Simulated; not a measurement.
**CH6AlFSn: single point in a Gaussian basis, by script**

A script is to give a single point in a Gaussian basis; the system is CH6AlFSn. SMILES: [CH3][SnH2][AlH][F].

All numbers are computed with the Python package of the program. Level of theory: PBE0+D4/def2-SVP.

**1. Starting point**

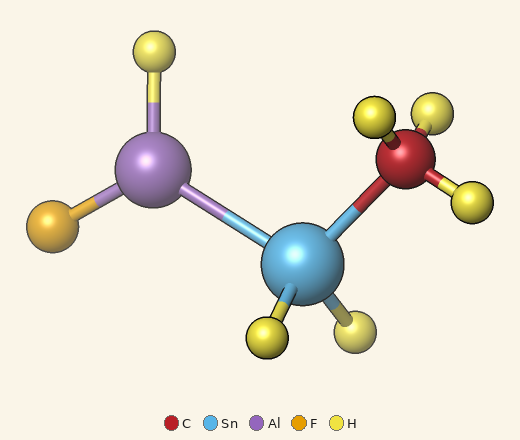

The starting structure, viewed from a chosen angle; carbon red, tin blue, aluminium purple, fluorine amber, hydrogen yellow.

The script holds or builds the structure itself.

**2. Script**

Input file ch6alfsn.py:

```python
"""Single point of CH6AlFSn."""

import sys
import warnings

import dft as az
import numpy as np


def main() -> None:
    warnings.simplefilter("ignore", az.DeckWarning)

    geometry = (
        az.Crystal.molecule()
        .atom("C", (0.5728, 1.6475, -0.058))
        .atom("Sn", (-0.9099, 0.0978, 0.0403))
        .atom("Al", (0.3447, -2.2049, 0.0125))
        .atom("F", (-0.4708, -3.7402, 0.1061))
        .atom("H", (1.114, 1.5879, -1.0233))
        .atom("H", (-0.0058, 2.6827, -0.0655))
        .atom("H", (1.2335, 1.6384, 0.8069))
        .atom("H", (-1.7929, 0.2667, 1.5131))
        .atom("H", (-1.977, 0.2018, -1.2959))
        .atom("H", (1.9744, -2.229, -0.0331))
    )

    base = (
        geometry.calculation()
        .basis(gaussian="def2-SVP")
        .functional("pbe0", dispersion="d4")
        .forces()
    )
    try:
        summary = base.run(threads=1).report
    except az.DftError as error:
        sys.exit(f"{type(error).__name__}: {error}")

    print(f"E = {summary['free_energy_ev']:.6f} eV = {summary['free_energy_ev'] / 27.211386246:.7f} Ha")
    print("converged:", summary["converged"], " doubts:", summary["published_state_doubts"] or "none")

    symbols = [site.symbol for site in geometry.cartesian_sites]
    forces = np.array(summary["forces_ev_ang"])
    print("largest force", round(float(np.linalg.norm(forces, axis=1).max()), 4), "eV/A, rms", round(float(np.sqrt((forces ** 2).mean())), 4))

    charges = summary["charge_distribution"]
    print("dipole moment", round(4.803205 * float(np.linalg.norm(charges["dipole_moment_e_ang"])), 3), "D")
    print("Mulliken:", [(s, round(q, 3)) for s, q in zip(symbols, charges["mulliken_charges_e"])])


if __name__ == "__main__":
    main()
```

**3. What the engine is handed**

The package turns the script's settings into the engine's input:

```yaml
crystal:
  periodic: [false, false, false]
  atoms:
    - { symbol: C, position_ang: [0.5728, 1.6475, -0.058] }
    - { symbol: Sn, position_ang: [-0.9099, 0.0978, 0.0403] }
    - { symbol: Al, position_ang: [0.3447, -2.2049, 0.0125] }
    - { symbol: F, position_ang: [-0.4708, -3.7402, 0.1061] }
    - { symbol: H, position_ang: [1.114, 1.5879, -1.0233] }
    - { symbol: H, position_ang: [-0.0058, 2.6827, -0.0655] }
    - { symbol: H, position_ang: [1.2335, 1.6384, 0.8069] }
    - { symbol: H, position_ang: [-1.7929, 0.2667, 1.5131] }
    - { symbol: H, position_ang: [-1.977, 0.2018, -1.2959] }
    - { symbol: H, position_ang: [1.9744, -2.229, -0.0331] }
basis:
  gaussian:
    orbitals: def2-SVP
hamiltonian:
  xc: pbe0
  dispersion: d4
output:
  forces: true
```

**4. The run**

Run with:

```sh
python ch6alfsn.py
```

Standard output:

```text
E = -16269.387753 eV = -597.8889721 Ha
converged: True  doubts: none
largest force 2.8101 eV/A, rms 0.796
dipole moment 2.247 D
Mulliken: [('C', -0.372), ('Sn', 0.126), ('Al', 0.712), ('F', -0.421), ('H', 0.087), ('H', 0.091), ('H', 0.088), ('H', -0.073), ('H', -0.071), ('H', -0.167)]
```

Wall time 4.4 s (1 thread of Arm Neoverse V2, shared host); peak memory 0.28 GiB.

Lines on the test bed's own set-up are left out of the output.

A comment line of the script is reworded here; the code is as run.

**5. Size and end state of the run**

The report of the run holds:

```csv
item,value
SCF cycles in all,17
orbitals,102
total energy (eV),-16269.38775
```

**6. Summary of results**

| quantity | value |
| --- | --- |
| total energy | -16269.3878 eV |
| largest force | 2.810 eV/Å |
| dipole moment | 2.25 D |

**Reading.** Forces reach 2.81 eV/Å, so the atoms aren't at rest. Reading the output:
- The geometry is a force-field or estimated start, not a minimum of this method, and the basis set is short of its limit.
- def2 sets replace the cores of elements past krypton by effective core potentials.
